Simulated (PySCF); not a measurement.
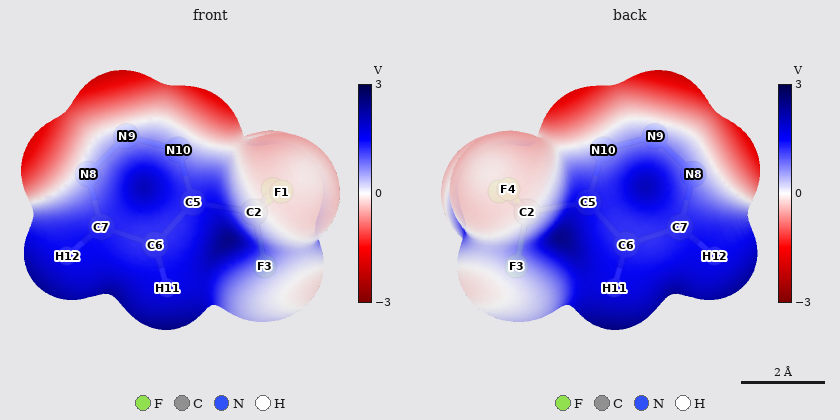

*C4H2F3N3 (SMILES FC(F)(F)c1ccnnn1). The molecular electrostatic potential painted on the density surface at 0.004 e/bohr³, seen from the front and from behind; the colour scale runs from red (negative) to blue (positive).*

Geometry: PBE0-D3(BJ)/def2-SVP.

The calculation used PBE0/pcSseg-1, SCF density, gas phase, non-relativistic (PySCF).

```xyz
12

F    -1.9246    0.4328   -1.8085
C    -1.7485    0.0646   -0.5465
F    -2.1211   -1.2139   -0.4318
F    -2.5439    0.7966    0.2209
C    -0.2992    0.2304   -0.1312
C     0.4880   -0.8322    0.2783
C     1.7846   -0.4709    0.6184
N     2.2068    0.7896    0.5486
N     1.3964    1.7393    0.1494
N     0.1623    1.4767   -0.1875
H     0.1168   -1.8566    0.3279
H     2.5234   -1.2018    0.9606
```

**Describe the electrostatic potential map.**

The most negative region (about −1.9 V) lies over N9, the most positive (about +2.4 V) over C2 and H11. N9 is a likely acceptor of a hydrogen bond.

**What dipole moment does the calculation give?**

Its dipole moment is 4.53 D.

Timing: the PBE0/pcSseg-1 NMR shielding run behind this (12 atoms in its input) needed 29 s of wall time on one thread of Arm Neoverse V1, with a peak memory of 0.84 GiB. The host was shared with other jobs.
